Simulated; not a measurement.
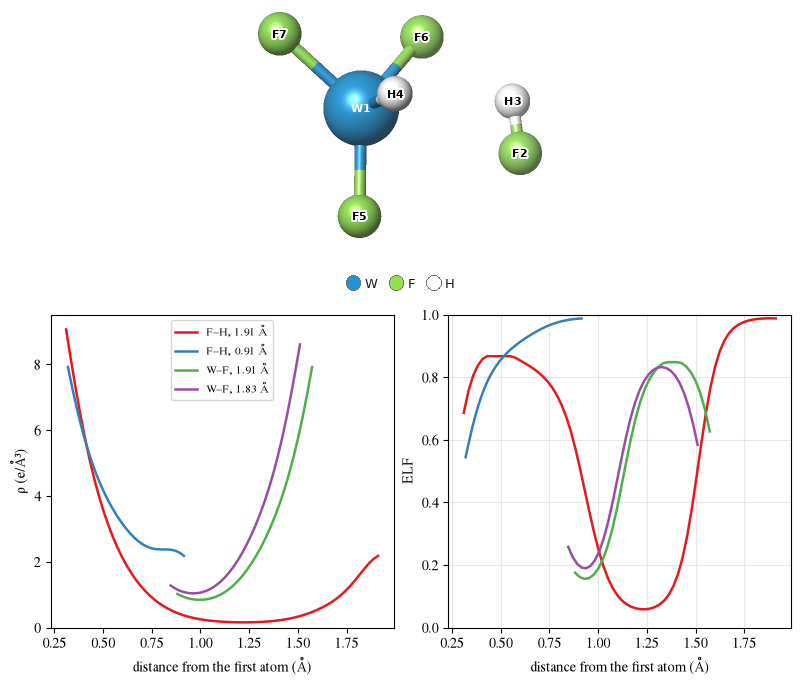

The picture shows: F3HW···HF. Electron density and ELF along straight lines between neighbouring atoms. The curves leave out the atomic cores. The structure is drawn too.

Core potentials replace the inner electrons of W; not at a stationary point (largest force 0.5 eV/Å).

The calculation used an electronic-structure code, RHF/def2-SVP.

Input file:

```
crystal:
  periodic: [false, false, false]
  atoms:
    - { symbol: W, position_ang: [0.0, 0.0, 0.0] }
    - { symbol: F, position_ang: [0.9293, 0.0, 1.8273] }
    - { symbol: H, position_ang: [1.7303, 0.0, 0.8322] }
    - { symbol: H, position_ang: [0.0, 1.72, 0.0] }
    - { symbol: F, position_ang: [-1.85, 0.0, 0.0] }
    - { symbol: F, position_ang: [0.0, -1.85, 0.0] }
    - { symbol: F, position_ang: [0.0, 0.0, -1.85] }
basis:
  gaussian: { orbitals: def2-SVP }
hamiltonian:
  xc: hf
relax:
  f_tol: 0.15
  max_steps: 25
  restrain:
    - { distance: [1, 2], at: 0.92, k: 30.0 }
    - { distance: [0, 1], at: 3.05, k: 30.0 }
    - { distance: [0, 2], at: 2.92, k: 30.0 }
output:
  orbitals: {}
```

Command:

```sh
dft run input.yaml --threads 1 --pin off --max-ram 2048MiB --backend cpu --events-out ev --progress --plain --runs-dir out
```

The fields are those of the run's last geometry, not of the input's.

Compare the contacts.

F6···H3 (1.91 Å): the density falls to about 0.16 e/Å³ on the way; the ELF dips to about 0.05 between them; by its geometry a hydrogen bond between the two molecules, with no shared pair.
F–H (0.91 Å): ρ is about 4.8 e/Å³ halfway; the ELF climbs to about 1 towards the hydrogen, as it does in any bond to H: a covalent bond by its length.
W–F (1.91 Å): the density is about 0.87 e/Å³ at the midpoint; the ELF peaks at about 0.85 in the valence shell of F, 0.5 Å from its nucleus, and drops to about 0.15 between the two atoms.
W–F (1.83 Å): the density is about 1.1 e/Å³ at the midpoint; the ELF peaks at about 0.85 in the valence shell of F, 0.5 Å from its nucleus, and drops to about 0.20 between the two atoms.

A run of the calculation behind this (7 atoms in its input) took 66 s (wall time) on one thread of Arm Neoverse V2, with a peak memory of 0.21 GiB. The host was shared, so the time is rough. The program was a development build.
